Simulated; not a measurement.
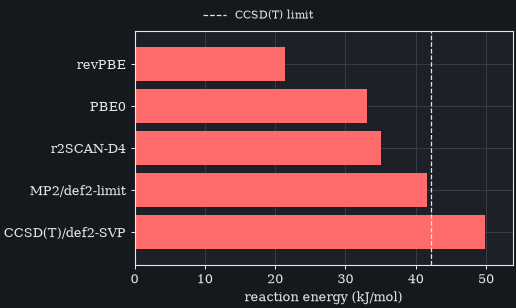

Electronic reaction energy of C₄H₉Br (CCC(C)Br) + HCl (Cl) → C₂H₄BrCl (CC(Cl)Br) + C₂H₆ (CC) (SMILES in brackets) at several levels (functionals in def2-TZVPP unless a basis is named), isolated molecules at PBE0-D4 triple-zeta geometries, minima by their frequencies, no zero-point or thermal terms. The line is frozen-core CCSD(T) at the basis limit (MP2 extrapolated from triple and quadruple zeta, plus CCSD(T) less MP2 in a smaller set). No dispersion term is added to revPBE and PBE0. The distance of CCSD(T)/def2-SVP to the limit includes basis error.

**What do zero-point energy and temperature add?**

Zero-point change 5.7 kJ/mol; at 298.15 K and 1 bar the CCSD(T) limit plus thermal terms gives an enthalpy of reaction of 46.2 and a free energy of 42.7 kJ/mol (harmonic PBE0-D4 modes, ideal gas).

**Give the values.**

```
           level  kJ/mol  less CCSD(T) limit
          revPBE    21.5               −20.7
            PBE0    33.1                −9.1
       r2SCAN-D4    35.1                −7.1
  MP2/def2-limit    41.6                −0.6
CCSD(T)/def2-SVP    49.8                 7.6
   CCSD(T) limit    42.2                 0.0
```

Note: no scalar relativity up to krypton; outer-core shells are correlated without core-valence functions, which makes the correlated values less sure; one conformer of each flexible molecule.
